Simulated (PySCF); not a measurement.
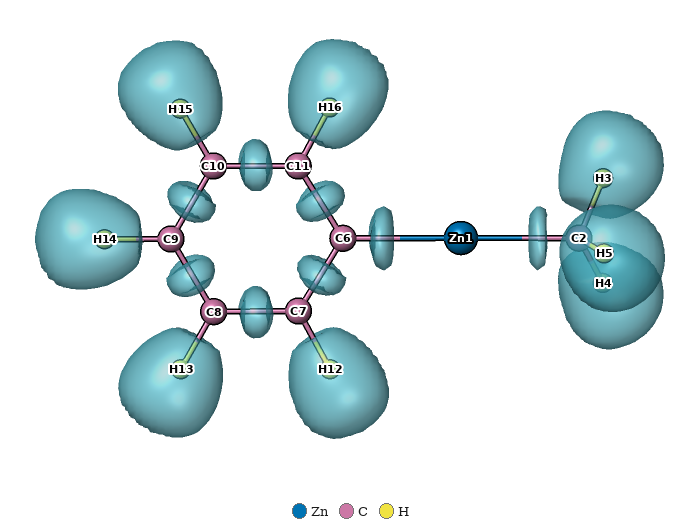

Figure. C$_{7}$H$_{8}$Zn (SMILES [CH3][Zn][c]1ccccc1). Isosurface of the electron localisation function at 0.8 (cyan), seen across its widest extent. Only the valence region is drawn (cores and ρ < 0.01 e/Å³ removed).

Geometry: PBE0-D3(BJ)/def2-SVP.

Level of theory: PBE0/def2-SVPD, SCF density, gas phase in PySCF.

```yaml
atoms:
  - { symbol: Zn, position_ang: [0.0013, -0.0440, 1.9198] }
  - { symbol: C, position_ang: [-0.0050, -0.0707, 3.8620] }
  - { symbol: H, position_ang: [0.9755, -0.3758, 4.2624] }
  - { symbol: H, position_ang: [-0.7563, -0.7763, 4.2521] }
  - { symbol: H, position_ang: [-0.2372, 0.9247, 4.2744] }
  - { symbol: C, position_ang: [0.0010, -0.0050, -0.0224] }
  - { symbol: C, position_ang: [-1.1955, -0.0783, -0.7570] }
  - { symbol: C, position_ang: [-1.2029, -0.0509, -2.1519] }
  - { symbol: C, position_ang: [-0.0027, 0.0514, -2.8533] }
  - { symbol: C, position_ang: [1.1995, 0.1257, -2.1516] }
  - { symbol: C, position_ang: [1.1955, 0.0973, -0.7567] }
  - { symbol: H, position_ang: [-2.1570, -0.1587, -0.2386] }
  - { symbol: H, position_ang: [-2.1504, -0.1092, -2.6947] }
  - { symbol: H, position_ang: [-0.0041, 0.0731, -3.9462] }
  - { symbol: H, position_ang: [2.1455, 0.2056, -2.6940] }
  - { symbol: H, position_ang: [2.1583, 0.1573, -0.2378] }
```

Describe the localisation domains.

The surface consists of six regions between bonded C–C atoms (shared pairs), eight regions around hydrogen nuclei and two lobes of the valence shell of C pointing towards Zn (polar bonds).

Values along some short contacts:
C–C (1.39 Å): the ELF peaks at about 0.95 between the atoms; localised, covalent bonding. C–Zn (1.94 Å): the ELF peaks at about 0.90 in the valence shell of C, 0.6 Å from its nucleus, and is about 0.45 at the midpoint.

Timing: the TDDFT PBE0/def2-SVPD run behind this (16 atoms in its input) took 72 s on one thread of Arm Neoverse V1, with a peak memory of 1.1 GiB. The host was shared, so the time is rough.
